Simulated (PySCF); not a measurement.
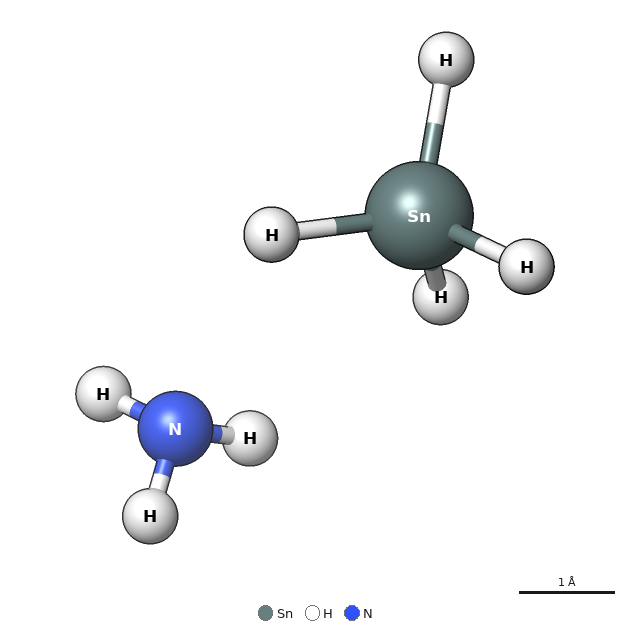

Ball-and-stick drawing of a structure.

The geometry was computed by an optimisation with PBE0-D4/def2-TZVP. No frequency run is at hand to confirm it as a minimum.

### Give the formula.

H₇NSn, 9 atoms: 7 hydrogen, 1 nitrogen and 1 tin. Judged by distances it falls into 2 fragments: SnH4, NH3.

### What is the point group of this geometry?

Cs.

### Count the bonded pairs by element.

4 Sn–H, 3 N–H. Sticks follow a distance rule.

Run time: a run of the PBE0-D4/def2-TZVP calculation behind this (9 atoms in its input) took 1.9 min (wall time) on 4 threads of Arm Neoverse V1. The host was shared with other jobs, which can slow a run.
